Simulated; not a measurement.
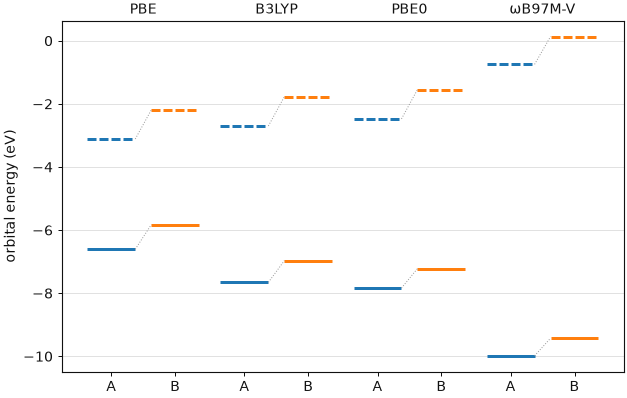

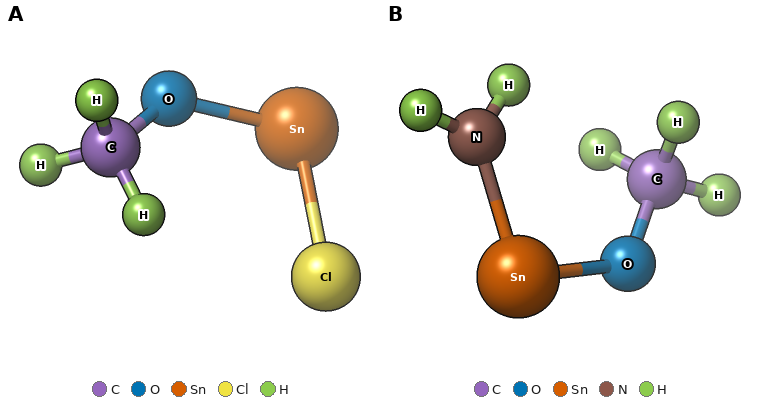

One change: A, CH₃ClOSn (SMILES C[O][Sn][Cl]), becomes B, CH₅NOSn (SMILES C[O][Sn][NH2]). Cl on Sn is replaced by NH₂. HOMO (solid) and LUMO (dashed) computed in def2-TZVPP at PBE0-D4/def2-TZVP geometries, both minima by their frequencies, gas phase. Empty levels above zero depend strongly on the basis.

What does the change do to HOMO and LUMO?

PBE: the HOMO rises by 0.78 eV, the LUMO rises by 0.92 eV, and the separation goes from 3.49 to 3.63 eV. B3LYP: the HOMO rises by 0.69 eV, the LUMO rises by 0.93 eV, and the separation goes from 4.96 to 5.19 eV. PBE0: the HOMO rises by 0.62 eV, the LUMO rises by 0.93 eV, and the separation goes from 5.36 to 5.67 eV. ωB97M-V: the HOMO rises by 0.56 eV, the LUMO rises by 0.88 eV, and the separation goes from 9.24 to 9.56 eV.

Do the functionals agree on the effect?

They agree on the direction for both levels; the HOMO shift lies between 0.56 and 0.78 eV and the LUMO shift between 0.88 and 0.93 eV, while the separations themselves differ by up to 5.9 eV between functionals.

Caveats: core potentials past krypton; spin-orbit coupling is left out, and with Sn it can shift these values; one conformer of each flexible molecule.
